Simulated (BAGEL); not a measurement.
# HF/3-21G (density fitting with qzvpp-jkfit) run of C2H7BO (BH2(OEt))

What is the energy change on altering one bond length of C2H7BO (BH2(OEt)) at HF/3-21G (density fitting with qzvpp-jkfit)? 

Program for the calculation: BAGEL 1.2.2.

1 further run of the same task is left out (it didn't finish).

### 1 The system as given

C2H7BO: 11 atoms, total charge 0, spin state singlet. SMILES: `[H]B([H])OCC`. Geometry: relaxed at GFN2-xTB. This is one conformer, not always the lowest.

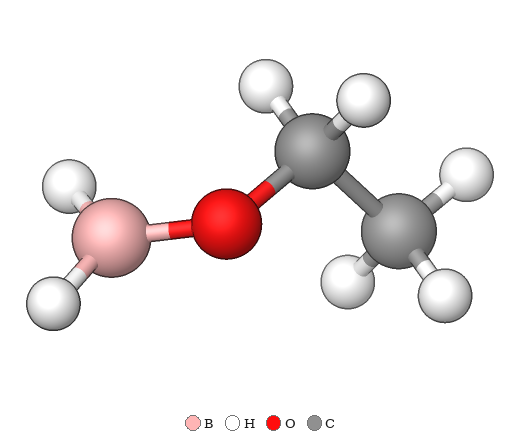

Viewed from a chosen angle; boron pink, hydrogen white, oxygen red, carbon grey.

### 2 A single-point energy at HF/3-21G (density fitting with qzvpp-jkfit)

input.json reads:

```json
{ "bagel" : [

{
  "title" : "molecule",
  "basis" : "3-21g",
  "df_basis" : "qzvpp-jkfit",
  "angstrom" : true,
  "geometry" : [
    { "atom" : "B", "xyz" : [       0.896900,       1.425140,      -0.951480 ] },
    { "atom" : "H", "xyz" : [       1.980190,       1.037980,      -0.673950 ] },
    { "atom" : "H", "xyz" : [       0.716970,       2.208590,      -1.803920 ] },
    { "atom" : "O", "xyz" : [      -0.186370,       1.015150,      -0.316460 ] },
    { "atom" : "C", "xyz" : [      -0.193750,       0.056680,       0.717520 ] },
    { "atom" : "C", "xyz" : [      -0.699100,      -1.283870,       0.195040 ] },
    { "atom" : "H", "xyz" : [       0.813470,      -0.061360,       1.137580 ] },
    { "atom" : "H", "xyz" : [      -0.863710,       0.431950,       1.499810 ] },
    { "atom" : "H", "xyz" : [      -0.732350,      -2.008520,       1.003870 ] },
    { "atom" : "H", "xyz" : [      -1.696180,      -1.170730,      -0.222880 ] },
    { "atom" : "H", "xyz" : [      -0.036080,      -1.651000,      -0.585120 ] }
  ]
},

{ "title" : "hf" },

{ "title" : "print", "file" : "orbitals.molden", "orbitals" : true }

]}
```

Launch:

```console
BAGEL_NUM_THREADS=1 BAGEL input.json > input.out
```

The program printed:

```text
* using 1 threads per process

  ===============================================================
  ===============================================================

  *** Geometry ***

  { "atom" : "B", "xyz" : [      1.694895,      2.693124,     -1.798037 ] },
  { "atom" : "H", "xyz" : [      3.742017,      1.961498,     -1.273581 ] },
  { "atom" : "H", "xyz" : [      1.354877,      4.173630,     -3.408915 ] },
  { "atom" : "O", "xyz" : [     -0.352188,      1.918355,     -0.598023 ] },
  { "atom" : "C", "xyz" : [     -0.366134,      0.107110,      1.355916 ] },
  { "atom" : "C", "xyz" : [     -1.321108,     -2.426163,      0.368572 ] },
  { "atom" : "H", "xyz" : [      1.537236,     -0.115954,      2.149715 ] },
  { "atom" : "H", "xyz" : [     -1.632175,      0.816267,      2.834230 ] },
  { "atom" : "H", "xyz" : [     -1.383941,     -3.795553,      1.897039 ] },
  { "atom" : "H", "xyz" : [     -3.205316,     -2.212359,     -0.421182 ] },
  { "atom" : "H", "xyz" : [     -0.068181,     -3.119938,     -1.105717 ] },

  Number of auxiliary basis functions:      428

  Since a DF basis is specified, we compute 2- and 3-index integrals:
    o Being stored without compression. Storage requirement is 0.009 GB

  Number of basis functions:       50
  Number of electrons      :       32

    * METHOD: MOLECULE                             0.10

  *** RHF ***

  === Nuclear Repulsion ===
   119.0190877710

      * DIIS with orbital gradients will be used.

  === RHF iteration (3-21g) ===
      0       -178.29901141          0.02191131           0.01
      1       -178.37036109          0.01192275           0.01
      2       -178.39152395          0.00222833           0.01
      3       -178.39258922          0.00039978           0.01
      4       -178.39262634          0.00007138           0.02
      5       -178.39262874          0.00001278           0.02
      6       -178.39262883          0.00000394           0.02
      7       -178.39262884          0.00000113           0.02
      8       -178.39262884          0.00000038           0.02
      9       -178.39262884          0.00000013           0.02
     10       -178.39262884          0.00000006           0.02
     11       -178.39262884          0.00000001           0.02
     12       -178.39262884          0.00000000           0.02
    * SCF iteration converged.

    * Permanent dipole moment:
           (   -0.057646,     0.603997,    -0.565411) a.u.

    * METHOD: HF                                   0.27

    * METHOD: PRINT                                0.00

  ===============================================================
```

Wall time 0.56 s (1 thread of AMD EPYC 9R45 (Zen 5), shared host).

### 3 The distorted shape, same level

input.json reads:

```json
{ "bagel" : [

{
  "title" : "molecule",
  "basis" : "3-21g",
  "df_basis" : "qzvpp-jkfit",
  "angstrom" : true,
  "geometry" : [
    { "atom" : "B", "xyz" : [       0.745834,       1.442844,      -1.014482 ] },
    { "atom" : "H", "xyz" : [       1.829124,       1.055684,      -0.736952 ] },
    { "atom" : "H", "xyz" : [       0.565904,       2.226294,      -1.866922 ] },
    { "atom" : "O", "xyz" : [      -0.337436,       1.032854,      -0.379462 ] },
    { "atom" : "C", "xyz" : [      -0.344816,       0.074384,       0.654518 ] },
    { "atom" : "C", "xyz" : [      -0.850166,      -1.266166,       0.132038 ] },
    { "atom" : "H", "xyz" : [       0.813470,      -0.061360,       1.137580 ] },
    { "atom" : "H", "xyz" : [      -1.014776,       0.449654,       1.436808 ] },
    { "atom" : "H", "xyz" : [      -0.883416,      -1.990816,       0.940868 ] },
    { "atom" : "H", "xyz" : [      -1.847246,      -1.153026,      -0.285882 ] },
    { "atom" : "H", "xyz" : [      -0.187146,      -1.633296,      -0.648122 ] }
  ]
},

{ "title" : "hf" },

{ "title" : "print", "file" : "orbitals.molden", "orbitals" : true }

]}
```

Launch:

```console
BAGEL_NUM_THREADS=1 BAGEL input.json > input.out
```

The program printed:

```text
* using 1 threads per process

  ===============================================================
  ===============================================================

  *** Geometry ***

  { "atom" : "B", "xyz" : [      1.409422,      2.726580,     -1.917093 ] },
  { "atom" : "H", "xyz" : [      3.456543,      1.994954,     -1.392637 ] },
  { "atom" : "H", "xyz" : [      1.069404,      4.207086,     -3.527971 ] },
  { "atom" : "O", "xyz" : [     -0.637662,      1.951811,     -0.717079 ] },
  { "atom" : "C", "xyz" : [     -0.651608,      0.140565,      1.236860 ] },
  { "atom" : "C", "xyz" : [     -1.606581,     -2.392707,      0.249516 ] },
  { "atom" : "H", "xyz" : [      1.537236,     -0.115954,      2.149715 ] },
  { "atom" : "H", "xyz" : [     -1.917649,      0.849723,      2.715174 ] },
  { "atom" : "H", "xyz" : [     -1.669414,     -3.762097,      1.777983 ] },
  { "atom" : "H", "xyz" : [     -3.490789,     -2.178903,     -0.540239 ] },
  { "atom" : "H", "xyz" : [     -0.353655,     -3.086482,     -1.224773 ] },

  Number of auxiliary basis functions:      428

  Since a DF basis is specified, we compute 2- and 3-index integrals:
    o Being stored without compression. Storage requirement is 0.009 GB

  Number of basis functions:       50
  Number of electrons      :       32

    * METHOD: MOLECULE                             0.10

  *** RHF ***

  === Nuclear Repulsion ===
   118.3718089946

      * DIIS with orbital gradients will be used.

  === RHF iteration (3-21g) ===
      0       -178.28318905          0.02196417           0.01
      1       -178.35485167          0.01209017           0.01
      2       -178.37662098          0.00223967           0.01
      3       -178.37772766          0.00041972           0.01
      4       -178.37777003          0.00008103           0.01
      5       -178.37777297          0.00001289           0.01
      6       -178.37777306          0.00000353           0.01
      7       -178.37777307          0.00000094           0.01
      8       -178.37777307          0.00000029           0.01
      9       -178.37777307          0.00000011           0.01
     10       -178.37777307          0.00000005           0.01
     11       -178.37777307          0.00000001           0.01
     12       -178.37777307          0.00000000           0.01
    * SCF iteration converged.

    * Permanent dipole moment:
           (   -0.009009,     0.598175,    -0.523643) a.u.

    * METHOD: HF                                   0.23

    * METHOD: PRINT                                0.00

  ===============================================================
```

Run time: 0.52 s. Hardware: 1 thread of AMD EPYC 9R45 (Zen 5), shared host.

### 4 Results

Level: HF/3-21G (density fitting with qzvpp-jkfit).

| quantity | value |
| --- | --- |
| first shape: total energy | -178.39263 Eh |
| first shape: dipole moment | 2.11 D |
| first shape: HOMO energy | -11.92 eV |
| first shape: LUMO energy | 4.11 eV |
| first shape: HOMO–LUMO gap | 16.03 eV |
| distorted shape: total energy | -178.37777 Eh |
| distorted shape: dipole moment | 2.02 D |
| distorted shape: HOMO energy | -11.90 eV |
| distorted shape: LUMO energy | 4.09 eV |
| distorted shape: HOMO–LUMO gap | 15.98 eV |
| energy change with the C5–H7 bond stretched from 1.098 to 1.262 Å | 0.404 eV |

What this shows: With the C5–H7 bond stretched from 1.098 to 1.262 Å the energy rises by 0.40 eV (39.0 kJ/mol). The first shape isn't relaxed at this level, so the change isn't measured from a minimum.
